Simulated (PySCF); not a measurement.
Mo2F (charge +1): frequency calculation

System: Mo2F, charge +1.
Method: RKS-based PBE0, F def2-TZVP, Mo def2-TZVP with ECP28; non-relativistic Hamiltonian with a scalar-relativistic core potential; density fitting (PySCF 2.14.0).

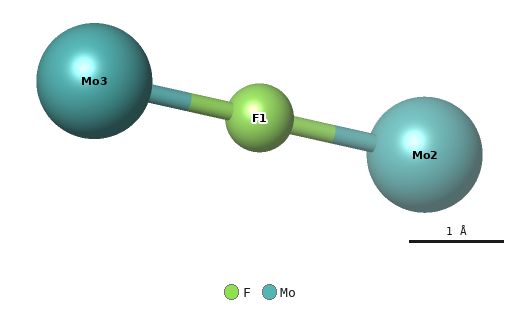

Figure 1. The input geometry (ball-and-stick view, seen at a tilt; atoms are numbered from 1 in the order of the input). Sticks mark near contacts.

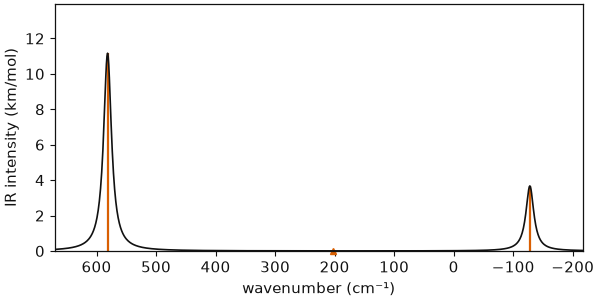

Figure 2. Harmonic infrared spectrum, unscaled: sticks (degenerate modes added up, dark ones marked on the axis) with a Lorentzian envelope of 16 cm⁻¹ full width, scaled to the tallest stick; imaginary modes are drawn at negative wavenumbers. 4 modes from 128i to 581 cm⁻¹, 2 imaginary beyond 8i (128i, 128i cm⁻¹): not a minimum. The strongest line is at 581 cm⁻¹ (11.2 km/mol). All modes, in cm⁻¹ (km/mol): 128i (1.8), 128i (1.8), 203 (0.0), 581 (11.2).

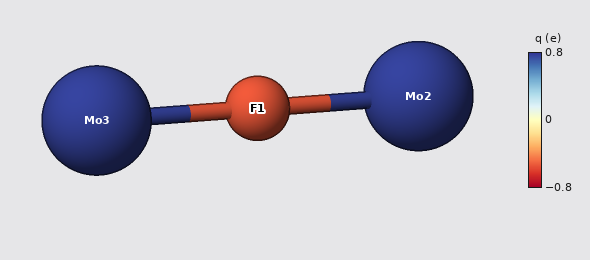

Figure 3. Mulliken charges, as the colour of each atom (ball-and-stick view, seen at a tilt; atoms are numbered from 1 in the order of the input). By element: F −0.53 and Mo +0.77 e.

The input that produced these results follows, with the program's output.

Input
```python
from pyscf import gto, scf, dft
mol = gto.M(atom='''
F     -0.000000    -0.000000     0.000000
Mo     0.000244    -0.000013     1.959578
Mo    -0.000244     0.000013    -1.959578''',
    basis={'F': 'def2-TZVP', 'Mo': 'def2-TZVP'},
    ecp={'Mo': 'def2-TZVP'},
    charge=1, spin=0)
mf = dft.RKS(mol, xc='PBE0')
mf.grids.atom_grid = (75, 302)
aux = {'F': 'def2-universal-JKFIT', 'Mo': 'def2-universal-JKFIT'}
mf = mf.density_fit(auxbasis=aux)
mf.conv_tol = 1e-09
mf.diis_space = 10
mf.max_cycle = 60
mf.verbose = 4
mf.kernel()
```

The script is an equivalent of the set-up of the self-consistent field. The run itself was carried out by a driver, which started from the orbitals of the step before it where there was one and computed the further properties.

Launch command:
```bash
OMP_NUM_THREADS=2 python axn.py task.json out
```

The program's output
```
init E= -235.565328636414
  HOMO = -0.333901908992992  LUMO = -0.284987728314071  gap/eV = 1.33102
cycle= 1 E= -235.565328636442  delta_E= -2.83e-11  |g|= 2.15e-06  |ddm|= 1.4e-05
  HOMO = -0.333901916673408  LUMO = -0.284987736206116  gap/eV = 1.33102
Extra cycle  E= -235.565328636438  delta_E= 4.43e-12  |g|= 9.13e-06  |ddm|= 1.97e-05
converged SCF energy = -235.565328636438
```

Results in brief

```csv
quantity,value
outcome,converged
total energy,−235.565329 hartree
HOMO,−9.09 eV
LUMO,−7.75 eV
zero-point energy,0.001788 hartree
"wavenumbers, lowest and highest",128i and 581 cm⁻¹
hardware,"2 threads of AMD EPYC (Zen 5), 16 GiB of memory available, shared host"
wall time,20 s (CPU time 43 s)
peak memory,1.1 GiB
```

Checks after the run noted: the SCF density has lower symmetry than the nuclear frame. The run takes a singlet; with an open-shell metal another spin state may lie lower.
